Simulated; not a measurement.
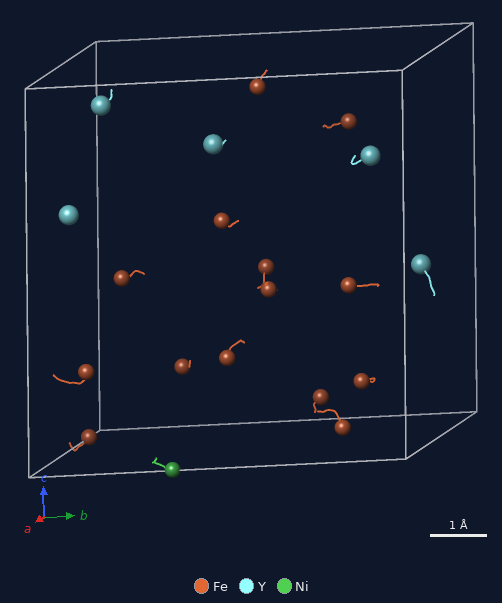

First-principles dynamics of an amorphous cell of composition Y$_{5}$Fe$_{14}$Ni (20 atoms in the cell), 72 fs long. Lines trace each atom's path, in the colour of its element; spheres stand at the starting positions. Seen slightly off an axis in the simulation cell.

Method: DFT PBE, scalar-relativistic, plane waves, PAW. Run with plane-wave cutoff 320 eV; k-point mesh 1 × 1 × 1; Fermi-Dirac smearing 0.226 eV; set temperature 2620 K; time step 3 fs.

> What do the traces tell about the motion?

Root-mean-square distances from the starting positions over the second half, with the common drift of all atoms taken out: Fe 0.38 Å, Ni 0.36 Å, Y 0.33 Å. The run lasts only 72 fs, too short to tell vibration from diffusion. Over the second half the temperature averages 2275 K (spread ±288 K). The potential energy still changes at the end, so equilibrium isn't shown. The potential energy in the second half lies on average 73.4 meV per atom above the first frame. The mean pressure there is −5.6 GPa.

Limits of the set-up: the k-point mesh may be coarse for a cell with partly filled bands; the cutoff lies below the recommended one; the periodic images lie only 6.9 Å apart, so the values are limited by the cell's size.

The run took 72 s on 2 threads of Arm Neoverse V2 (shared host), peak memory 0.58 GiB.
